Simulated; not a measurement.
# Relaxation around Nb on the B site in BN

Nb on the B site in BN, a crystal with space group F4̄3m: charge state −1, in a supercell of 128 atoms whose total spin moment was set to 1 μB. The atoms were relaxed with r²SCAN.

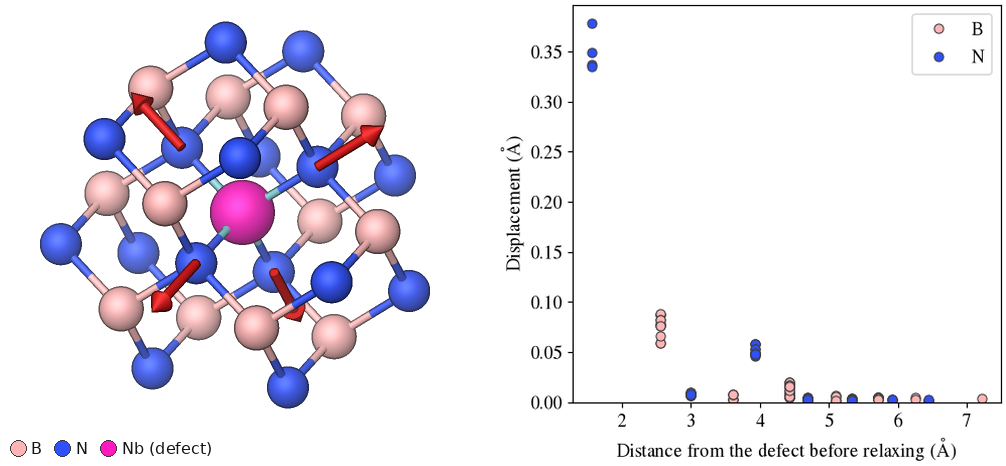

Left: the surroundings of the defect before relaxing, with arrows 4 times as long as the displacements. Right: how far each other atom moves.

The nearest neighbours of the Nb atom are four N. Their distance from it grows from 1.56 to 1.91 Å on average. The largest displacement of another atom is 0.38 Å; beyond 5.1 Å, half the shortest distance between a defect and its periodic image, no atom moves by more than 0.01 Å.

The run (relaxation of atoms, r2SCAN, spin-polarised, NbB63N64, 128 atoms, charge -1, k-mesh 1×1×1, cutoff 500 eV) took 13 min on 4 threads of Arm Neoverse V1, shared host.
